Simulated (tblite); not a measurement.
**Geometry relaxation of CH$_{11}$PS$_{2}$Si$_{3}$ (part 3 of 4)**

The same run, continued: CH$_{11}$PS$_{2}$Si$_{3}$; GFN2-xTB geometry optimisation, gas phase (tblite 0.8.0). It belongs to a series of runs on one base structure; here: H on Si replaced by SSiH3.

Geometry of the input (Å):
```
C  -3.6523  -0.1950  0.7738
S  -3.0056  1.1880  -0.2348
Si -1.8552  0.2138  -1.7878
P  -0.6501  -1.3159  -0.7588
Si 1.2046  -0.2793  -0.1162
S  2.1792  -1.2439  1.5029
Si 4.2076  -0.4888  1.5314
H  -4.6722  -0.3776  0.3987
H  -3.6027  0.0005  1.8543
H  -3.0791  -1.1263  0.5821
H  -2.7464  -0.3754  -2.8044
H  -0.9508  1.1767  -2.4275
H  -0.3361  -2.3381  -1.7353
H  2.0864  -0.2901  -1.3215
H  0.8752  1.1357  0.1380
H  4.5154  -0.1295  0.1462
H  5.1736  -1.5254  1.9059
H  4.2997  0.7122  2.3415
```

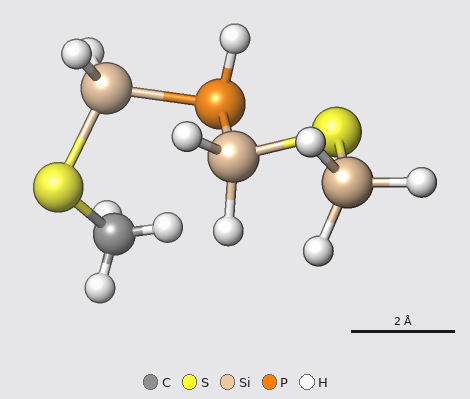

The geometry at step 160 of the log (ball-and-stick view, seen at a tilt).

### Trajectory as extended XYZ, continued
```
18
Properties=species:S:1:pos:R:3:forces:R:3 step=121 energy=-599.55389
C    -3.3215    0.0674    0.7900   -0.0110  -0.0170   0.0080
S    -2.7884    1.2506   -0.4866    0.0150   0.0020   0.0020
Si   -1.8016   -0.0426   -1.8793    0.0090   0.0370  -0.0030
P    -0.7200   -1.6342   -0.7496    0.0070   0.0250   0.0000
Si    0.9656   -0.3927    0.0138   -0.0030   0.0060  -0.0190
S     2.5607   -1.7571    0.4383    0.0010  -0.0120   0.0110
Si    4.0772   -0.4928    1.2893   -0.0080  -0.0030   0.0210
H    -4.1503   -0.5259    0.4149    0.0200   0.0140  -0.0010
H    -3.6388    0.6474    1.6505    0.0060   0.0020  -0.0180
H    -2.4843   -0.5736    1.0571   -0.0020  -0.0120   0.0100
H    -2.7840   -0.6934   -2.7441   -0.0150  -0.0280   0.0130
H    -0.9842    0.8957   -2.6405    0.0010  -0.0180  -0.0050
H    -0.0562   -2.1095   -1.8588   -0.0020  -0.0030  -0.0050
H     1.4775    0.6084   -0.9244   -0.0060   0.0110   0.0150
H     0.5477    0.2604    1.2527   -0.0060  -0.0150  -0.0150
H     4.8138    0.1249    0.1949   -0.0080  -0.0020  -0.0040
H     4.8847   -1.4045    2.0804   -0.0150   0.0040  -0.0290
H     3.3934    0.5132    2.0897    0.0140   0.0100   0.0200
18
Properties=species:S:1:pos:R:3:forces:R:3 step=126 energy=-599.55613
C    -3.2971    0.0776    0.7902    0.0090   0.0270  -0.0180
S    -2.7986    1.2439   -0.5179    0.0180  -0.0110   0.0150
Si   -1.8072   -0.0529   -1.9015   -0.0120  -0.0360  -0.0070
P    -0.7168   -1.6336   -0.7668   -0.0300  -0.0320  -0.0090
Si    0.9439   -0.3905    0.0354    0.0120  -0.0230   0.0130
S     2.5450   -1.7525    0.4513   -0.0020   0.0420   0.0090
Si    4.0719   -0.4907    1.2921   -0.0100   0.0020  -0.0170
H    -4.1444   -0.5098    0.4520   -0.0010  -0.0060  -0.0180
H    -3.5787    0.6776    1.6479   -0.0110   0.0010   0.0340
H    -2.4598   -0.5694    1.0416    0.0100  -0.0020  -0.0060
H    -2.7843   -0.7284   -2.7553   -0.0050  -0.0020   0.0180
H    -0.9887    0.8718   -2.6737    0.0110   0.0210  -0.0240
H    -0.0339   -2.0911   -1.8722   -0.0060  -0.0020   0.0080
H     1.4366    0.6337   -0.8821    0.0470   0.0500  -0.0210
H     0.5056    0.2395    1.2780   -0.0030  -0.0130   0.0100
H     4.7784    0.1563    0.1916   -0.0490  -0.0010   0.0340
H     4.9100   -1.4207    2.0252    0.0040  -0.0180  -0.0030
H     3.4093    0.4808    2.1526    0.0170   0.0020  -0.0180
18
Properties=species:S:1:pos:R:3:forces:R:3 step=132 energy=-599.55938
C    -3.2837    0.0800    0.7874    0.0060   0.0070  -0.0120
S    -2.7614    1.2448   -0.5120    0.0070   0.0200   0.0030
Si   -1.8158   -0.0600   -1.9211    0.0000  -0.0560   0.0230
P    -0.7149   -1.6374   -0.7889    0.0280   0.0170   0.0010
Si    0.9286   -0.3812    0.0384   -0.0070   0.0480  -0.0220
S     2.5220   -1.7376    0.4929   -0.0090  -0.0290   0.0190
Si    4.0743   -0.4944    1.3069   -0.0010   0.0160   0.0150
H    -4.1387   -0.4924    0.4415    0.0060   0.0110  -0.0050
H    -3.5583    0.6798    1.6487   -0.0070  -0.0160   0.0030
H    -2.4588   -0.5834    1.0382    0.0100   0.0070  -0.0100
H    -2.8232   -0.7469   -2.7308    0.0120   0.0230   0.0080
H    -1.0164    0.8617   -2.7195   -0.0150  -0.0130  -0.0030
H    -0.0109   -2.0840   -1.8847   -0.0130  -0.0110  -0.0150
H     1.4530    0.6435   -0.8688   -0.0090  -0.0120   0.0310
H     0.4548    0.2465    1.2703    0.0190  -0.0100  -0.0050
H     4.7332    0.1717    0.1933   -0.0020   0.0320  -0.0230
H     4.9409   -1.4398    1.9842   -0.0010  -0.0290   0.0000
H     3.4666    0.4707    2.2125   -0.0230  -0.0050  -0.0090
18
Properties=species:S:1:pos:R:3:forces:R:3 step=138 energy=-599.56215
C    -3.2583    0.0948    0.7834   -0.0020  -0.0130   0.0060
S    -2.7312    1.2497   -0.5216    0.0030   0.0110   0.0000
Si   -1.8195   -0.0818   -1.9293   -0.0050   0.0240  -0.0080
P    -0.6971   -1.6445   -0.8070    0.0020  -0.0100   0.0100
Si    0.9148   -0.3687    0.0492    0.0240  -0.0240   0.0110
S     2.4999   -1.7329    0.5200    0.0060   0.0190  -0.0050
Si    4.0700   -0.4966    1.3130   -0.0140  -0.0110  -0.0160
H    -4.1197   -0.4711    0.4418    0.0140   0.0060  -0.0060
H    -3.5269    0.6943    1.6474    0.0120  -0.0080  -0.0180
H    -2.4366   -0.5748    1.0300   -0.0060   0.0080  -0.0030
H    -2.8394   -0.7773   -2.7121   -0.0270   0.0060  -0.0010
H    -1.0481    0.8328   -2.7635   -0.0020  -0.0180   0.0090
H     0.0055   -2.0755   -1.9102    0.0130  -0.0030   0.0060
H     1.4407    0.6800   -0.8268    0.0040  -0.0120   0.0180
H     0.4167    0.2210    1.2896    0.0110   0.0120  -0.0030
H     4.6838    0.2121    0.1976   -0.0030   0.0030  -0.0040
H     4.9574   -1.4642    1.9330   -0.0130   0.0180  -0.0110
H     3.4792    0.4443    2.2539   -0.0150  -0.0080   0.0140
18
Properties=species:S:1:pos:R:3:forces:R:3 step=143 energy=-599.56352
C    -3.2306    0.1074    0.7779    0.0170   0.0100  -0.0120
S    -2.7149    1.2581   -0.5359    0.0210  -0.0230  -0.0040
Si   -1.8326   -0.0970   -1.9410    0.0120  -0.0030   0.0000
P    -0.6938   -1.6511   -0.8165   -0.0090   0.0120  -0.0090
Si    0.9024   -0.3721    0.0677   -0.0370   0.0170   0.0150
S     2.4964   -1.7311    0.5164   -0.0090  -0.0120  -0.0160
Si    4.0615   -0.4939    1.3096   -0.0020   0.0210   0.0150
H    -4.0925   -0.4588    0.4407   -0.0140  -0.0040   0.0140
H    -3.4898    0.7109    1.6408   -0.0200  -0.0020   0.0050
H    -2.4080   -0.5614    1.0224    0.0080   0.0020  -0.0130
H    -2.8689   -0.7869   -2.7092   -0.0090   0.0010   0.0280
H    -1.0650    0.7982   -2.7957    0.0200   0.0140  -0.0120
H     0.0248   -2.0691   -1.9151    0.0000   0.0020   0.0080
H     1.4224    0.7059   -0.7759    0.0020  -0.0260   0.0080
H     0.3870    0.1910    1.3154    0.0290  -0.0090  -0.0170
H     4.6500    0.2465    0.2008   -0.0100   0.0030   0.0100
H     4.9646   -1.4665    1.8953    0.0140   0.0020  -0.0080
H     3.4783    0.4114    2.2908   -0.0110  -0.0060  -0.0120
18
Properties=species:S:1:pos:R:3:forces:R:3 step=148 energy=-599.56535
C    -3.2019    0.1212    0.7710   -0.0260  -0.0070   0.0020
S    -2.6732    1.2701   -0.5379   -0.0080   0.0210   0.0130
Si   -1.8326   -0.1036   -1.9490    0.0140  -0.0010   0.0020
P    -0.6998   -1.6571   -0.8206    0.0040   0.0070   0.0030
Si    0.8870   -0.3800    0.0827    0.0010  -0.0130  -0.0310
S     2.5048   -1.7312    0.4657    0.0220   0.0040  -0.0010
Si    4.0464   -0.4882    1.2998   -0.0070  -0.0240   0.0090
H    -4.0500   -0.4590    0.4195    0.0250  -0.0080   0.0060
H    -3.4952    0.7194    1.6279    0.0300   0.0070  -0.0250
H    -2.3713   -0.5319    1.0320   -0.0270  -0.0040   0.0080
H    -2.8995   -0.7931   -2.6745    0.0030   0.0130   0.0050
H    -1.0668    0.7745   -2.8241   -0.0030  -0.0040  -0.0070
H     0.0298   -2.0720   -1.9123    0.0070  -0.0060   0.0000
H     1.3955    0.7283   -0.7275   -0.0140  -0.0170  -0.0030
H     0.3846    0.1379    1.3521    0.0040   0.0070   0.0230
H     4.6493    0.2723    0.2127   -0.0230   0.0100   0.0100
H     4.9565   -1.4547    1.8863    0.0020   0.0030  -0.0080
H     3.4278    0.3883    2.2844   -0.0020   0.0110  -0.0060
18
Properties=species:S:1:pos:R:3:forces:R:3 step=154 energy=-599.56634
C    -3.1900    0.1277    0.7677    0.0090  -0.0040   0.0110
S    -2.6613    1.2750   -0.5422    0.0080  -0.0080  -0.0070
Si   -1.8283   -0.1072   -1.9513    0.0030   0.0250  -0.0080
P    -0.7017   -1.6623   -0.8211    0.0180   0.0010   0.0100
Si    0.8804   -0.3852    0.0893    0.0120  -0.0120   0.0130
S     2.5093   -1.7337    0.4403   -0.0040   0.0040  -0.0020
Si    4.0335   -0.4883    1.2976    0.0130  -0.0040  -0.0080
H    -4.0333   -0.4604    0.4200   -0.0100   0.0130  -0.0070
H    -3.4817    0.7328    1.6193   -0.0050  -0.0020   0.0030
H    -2.3606   -0.5238    1.0359    0.0030   0.0050   0.0020
H    -2.9067   -0.7906   -2.6638   -0.0040   0.0000  -0.0080
H    -1.0629    0.7585   -2.8399   -0.0090  -0.0050   0.0080
H     0.0370   -2.0751   -1.9084   -0.0030  -0.0030   0.0050
H     1.3801    0.7386   -0.7039   -0.0130  -0.0110  -0.0180
H     0.3932    0.1176    1.3729    0.0020  -0.0160  -0.0100
H     4.6278    0.2925    0.2199   -0.0140   0.0070   0.0110
H     4.9541   -1.4520    1.8724   -0.0050   0.0100  -0.0020
H     3.4025    0.3774    2.2836    0.0000  -0.0010   0.0080
18
Properties=species:S:1:pos:R:3:forces:R:3 step=160 energy=-599.56707
C    -3.1639    0.1430    0.7648    0.0080   0.0140  -0.0020
S    -2.6511    1.2786   -0.5617    0.0060   0.0060   0.0020
Si   -1.8300   -0.1155   -1.9655   -0.0080  -0.0060   0.0050
P    -0.7031   -1.6647   -0.8249   -0.0200  -0.0190  -0.0090
Si    0.8698   -0.3976    0.1094   -0.0120   0.0010  -0.0020
S     2.5156   -1.7338    0.4136    0.0080  -0.0120   0.0010
Si    4.0232   -0.4856    1.2943   -0.0020   0.0090   0.0090
H    -4.0109   -0.4472    0.4311   -0.0120  -0.0030  -0.0070
H    -3.4473    0.7551    1.6139   -0.0050   0.0090   0.0110
H    -2.3301   -0.5037    1.0295   -0.0010  -0.0090   0.0030
H    -2.9168   -0.8008   -2.6648    0.0080  -0.0020   0.0010
H    -1.0720    0.7386   -2.8699    0.0070   0.0080   0.0040
H     0.0479   -2.0718   -1.9047    0.0000  -0.0120  -0.0080
H     1.3434    0.7496   -0.6633    0.0040   0.0120  -0.0150
H     0.3799    0.0611    1.4075    0.0080  -0.0020   0.0030
H     4.5899    0.3375    0.2350    0.0060   0.0120  -0.0090
H     4.9627   -1.4470    1.8398    0.0060   0.0040  -0.0020
H     3.3842    0.3459    2.3045   -0.0030  -0.0070   0.0150
18
Properties=species:S:1:pos:R:3:forces:R:3 step=165 energy=-599.56795
C    -3.1555    0.1507    0.7620   -0.0160  -0.0020   0.0020
S    -2.6125    1.2834   -0.5549   -0.0030   0.0180   0.0230
Si   -1.8279   -0.1232   -1.9660    0.0050  -0.0100   0.0080
P    -0.6988   -1.6789   -0.8352    0.0050   0.0030   0.0000
Si    0.8662   -0.4036    0.1069    0.0010  -0.0070  -0.0120
S     2.5138   -1.7360    0.4254   -0.0080  -0.0050  -0.0080
Si    4.0154   -0.4794    1.3031   -0.0040   0.0070  -0.0090
H    -4.0083   -0.4255    0.4157    0.0110   0.0060   0.0020
H    -3.4412    0.7628    1.6108    0.0070   0.0040  -0.0030
H    -2.3347   -0.5101    1.0340   -0.0090   0.0020  -0.0050
H    -2.9358   -0.7982   -2.6394   -0.0040  -0.0120  -0.0140
H    -1.0828    0.7252   -2.8863    0.0120   0.0010   0.0040
H     0.0627   -2.0742   -1.9132   -0.0150  -0.0100  -0.0010
H     1.3327    0.7404   -0.6782    0.0050  -0.0090   0.0140
H     0.3864    0.0569    1.4084   -0.0080   0.0030  -0.0160
H     4.5451    0.3667    0.2425    0.0100   0.0190   0.0050
H     4.9780   -1.4386    1.8089    0.0170  -0.0010   0.0050
H     3.3884    0.3232    2.3439   -0.0050  -0.0070   0.0060
18
Properties=species:S:1:pos:R:3:forces:R:3 step=170 energy=-599.56906
C    -3.1509    0.1600    0.7637    0.0180   0.0060   0.0030
S    -2.6018    1.2914   -0.5522   -0.0060  -0.0250  -0.0080
Si   -1.8214   -0.1208   -1.9635   -0.0050   0.0070  -0.0130
P    -0.7144   -1.6883   -0.8263    0.0020  -0.0070  -0.0010
Si    0.8645   -0.4231    0.1014    0.0170   0.0050   0.0100
S     2.5308   -1.7383    0.3895    0.0190   0.0080  -0.0070
Si    4.0073   -0.4690    1.2960    0.0060  -0.0190   0.0080
H    -4.0036   -0.4153    0.4177   -0.0110   0.0140  -0.0020
H    -3.4319    0.7732    1.6133   -0.0050  -0.0020  -0.0040
H    -2.3314   -0.5032    1.0334   -0.0040  -0.0010   0.0070
H    -2.9215   -0.7915   -2.6566    0.0000   0.0060   0.0130
H    -1.0673    0.7282   -2.8775    0.0120  -0.0130   0.0190
H     0.0432   -2.1022   -1.8994   -0.0190  -0.0080  -0.0160
H     1.3110    0.7321   -0.6775    0.0110   0.0020   0.0030
H     0.4055    0.0201    1.4154   -0.0240   0.0130  -0.0020
H     4.5335    0.4056    0.2554   -0.0040  -0.0040   0.0200
H     4.9796   -1.4185    1.8062    0.0020   0.0130  -0.0240
H     3.3601    0.3010    2.3493   -0.0110   0.0030  -0.0060
18
Properties=species:S:1:pos:R:3:forces:R:3 step=176 energy=-599.57133
C    -3.1307    0.1788    0.7633   -0.0170   0.0060  -0.0020
S    -2.5550    1.2969   -0.5512    0.0070   0.0090  -0.0050
Si   -1.8121   -0.1292   -1.9675    0.0140  -0.0300   0.0300
P    -0.7249   -1.7103   -0.8260   -0.0200   0.0050   0.0060
Si    0.8645   -0.4503    0.0988   -0.0360   0.0110  -0.0210
S     2.5551   -1.7392    0.3545   -0.0010  -0.0090  -0.0050
Si    3.9892   -0.4546    1.3024    0.0210   0.0410   0.0130
H    -3.9979   -0.3705    0.4114   -0.0060  -0.0110   0.0150
H    -3.4000    0.7964    1.6132   -0.0030   0.0140   0.0000
H    -2.3301   -0.5051    1.0364    0.0040  -0.0100  -0.0100
H    -2.9303   -0.7740   -2.6548    0.0000  -0.0060   0.0100
H    -1.0418    0.7037   -2.8801    0.0220   0.0040  -0.0070
H     0.0083   -2.1581   -1.9029    0.0090   0.0260   0.0070
H     1.2828    0.7216   -0.6705    0.0240   0.0010  -0.0020
H     0.4080   -0.0187    1.4193   -0.0130  -0.0140  -0.0180
H     4.4639    0.4907    0.2990   -0.0090  -0.0070   0.0180
H     5.0132   -1.3819    1.7450    0.0010  -0.0020  -0.0050
H     3.3290    0.2452    2.3981    0.0030  -0.0290  -0.0240
18
Properties=species:S:1:pos:R:3:forces:R:3 step=182 energy=-599.57452
C    -3.1069    0.2103    0.7639   -0.0300  -0.0110   0.0140
S    -2.5141    1.2974   -0.5680   -0.0030   0.0140  -0.0100
Si   -1.7998   -0.1572   -1.9685    0.0080   0.0170  -0.0120
P    -0.7329   -1.7469   -0.8259    0.0170   0.0210   0.0140
Si    0.8484   -0.4736    0.0939    0.0100  -0.0210   0.0050
S     2.5651   -1.7347    0.3276   -0.0130   0.0120   0.0060
Si    3.9659   -0.4369    1.3103   -0.0080  -0.0040  -0.0120
H    -4.0091   -0.2994    0.4387    0.0160   0.0060   0.0130
H    -3.3244    0.8439    1.6174    0.0030  -0.0090  -0.0040
H    -2.3322   -0.5109    1.0178   -0.0120   0.0060  -0.0060
H    -2.9231   -0.7900   -2.6572   -0.0140  -0.0010   0.0040
H    -1.0066    0.6566   -2.8808    0.0020  -0.0100  -0.0030
H     0.0068   -2.1714   -1.9060    0.0180  -0.0200  -0.0080
H     1.2639    0.7090   -0.6600   -0.0010   0.0070  -0.0090
H     0.3827   -0.0637    1.4174   -0.0010   0.0010   0.0030
H     4.3365    0.6068    0.3635    0.0030   0.0070   0.0060
H     5.0598   -1.3365    1.6257   -0.0080   0.0140   0.0120
H     3.3112    0.1388    2.4786    0.0150  -0.0290  -0.0140
18
Properties=species:S:1:pos:R:3:forces:R:3 step=187 energy=-599.57526
C    -3.1008    0.2229    0.7645    0.0030   0.0070  -0.0070
S    -2.4945    1.3005   -0.5716   -0.0120  -0.0030   0.0130
Si   -1.7945   -0.1645   -1.9686   -0.0030   0.0020  -0.0080
P    -0.7299   -1.7575   -0.8272    0.0010  -0.0060  -0.0200
Si    0.8489   -0.4869    0.0956   -0.0080   0.0250  -0.0100
S     2.5723   -1.7365    0.3148    0.0050  -0.0130   0.0090
Si    3.9541   -0.4290    1.3088    0.0180  -0.0110  -0.0020
H    -4.0120   -0.2714    0.4436   -0.0110   0.0010   0.0020
H    -3.3025    0.8601    1.6189    0.0010  -0.0060  -0.0020
H    -2.3380   -0.5121    1.0135    0.0000   0.0050  -0.0020
H    -2.9273   -0.7895   -2.6496   -0.0030  -0.0020   0.0080
H    -0.9979    0.6380   -2.8870    0.0040   0.0000  -0.0090
H     0.0113   -2.1826   -1.9078   -0.0010  -0.0080   0.0170
H     1.2593    0.6957   -0.6626   -0.0070   0.0070   0.0080
H     0.3787   -0.0802    1.4190    0.0120  -0.0010  -0.0050
H     4.2828    0.6533    0.3906    0.0010   0.0020   0.0030
H     5.0739   -1.3082    1.5872    0.0050   0.0070   0.0020
H     3.3072    0.0894    2.5062   -0.0040  -0.0070   0.0020
18
Properties=species:S:1:pos:R:3:forces:R:3 step=192 energy=-599.57575
C    -3.0975    0.2296    0.7634    0.0020  -0.0030   0.0020
S    -2.4894    1.3007   -0.5764   -0.0040   0.0040  -0.0060
Si   -1.7964   -0.1677   -1.9750    0.0050  -0.0070   0.0060
P    -0.7276   -1.7595   -0.8346   -0.0030   0.0010   0.0070
Si    0.8475   -0.4887    0.0957    0.0010   0.0030  -0.0050
S     2.5719   -1.7391    0.3201    0.0010   0.0010  -0.0100
Si    3.9543   -0.4293    1.3106   -0.0090   0.0070   0.0080
H    -4.0157   -0.2578    0.4503    0.0040   0.0100   0.0010
H    -3.2870    0.8692    1.6189   -0.0060  -0.0030  -0.0050
H    -2.3388   -0.5105    1.0090    0.0000  -0.0060  -0.0060
H    -2.9371   -0.7924   -2.6426    0.0000  -0.0020  -0.0010
H    -0.9988    0.6255   -2.9011   -0.0100   0.0040  -0.0010
H     0.0187   -2.1874   -1.9098    0.0000  -0.0030   0.0000
H     1.2563    0.6997   -0.6539   -0.0020   0.0030   0.0040
H     0.3743   -0.0907    1.4202    0.0070   0.0040   0.0030
H     4.2544    0.6737    0.4066    0.0010  -0.0090   0.0040
H     5.0909   -1.2936    1.5645    0.0050  -0.0010  -0.0030
H     3.3111    0.0599    2.5225    0.0070  -0.0030   0.0020
```

The GFN2-xTB geometry optimisation behind this (18 atoms in its input) needed 4.5 s (wall time) on one thread of Intel Xeon Platinum 8375C, with a peak memory of 0.18 GiB. The host was shared with other jobs, which can slow a run.
